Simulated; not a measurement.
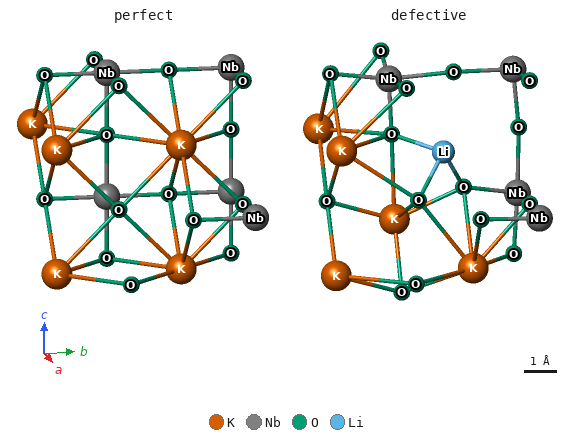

Left: perfect KNbO$_{3}$. Right: the same region with a pair of point defects, after relaxing the atoms in a supercell of 40 sites. The picture is a ball-and-stick view of the atoms within 5.0 Å of one point, in a slice 5.0 Å thick across the line of sight, seen slightly off an axis.

Method: DFT, PBEsol, PAW, plane waves. Set-up: plane-wave cutoff 420 eV; k-point mesh 1 × 1 × 1; mesh shifted by (0.25, 0.25, 0.25); no spin polarisation. Fermi-Dirac smearing of 0.01 eV. The axes drawn are those of the host's conventional cell.

Question: What kind of defect was made?

Answer: A potassium atom is replaced by lithium and a niobium atom is replaced by potassium, the two sites 3.5 Å apart.

The charge state of the cell is 0.

Question: How does the lattice respond?

Answer: In the host the K atom has 12 O at 2.82 Å; the Li atom ends with 3 O at 1.83 to 1.97 Å. In the host the Nb atom has 6 O at 1.99 Å; the K atom ends with 6 O at 2.35 to 2.73 Å. Of the host's atoms, an oxygen atom moves furthest from its site, by 1.54 Å. The Li atom itself moves 1.00 Å from where it was put. The K atom itself moves 0.73 Å from where it was put.

Limits of the set-up: the periodic images lie only 8.0 Å apart, so the values are limited by the cell's size.

Timing: the PBEsol relaxation behind this (40 atoms in its input) took 94 s on 7 threads of Arm Neoverse V2. Command: `dft run in.yaml --threads 7 --pin off --max-ram 13300MiB --runs-dir r --events-out ev --progress --plain`. The machine was shared, so the time is rough. The program was a development build.
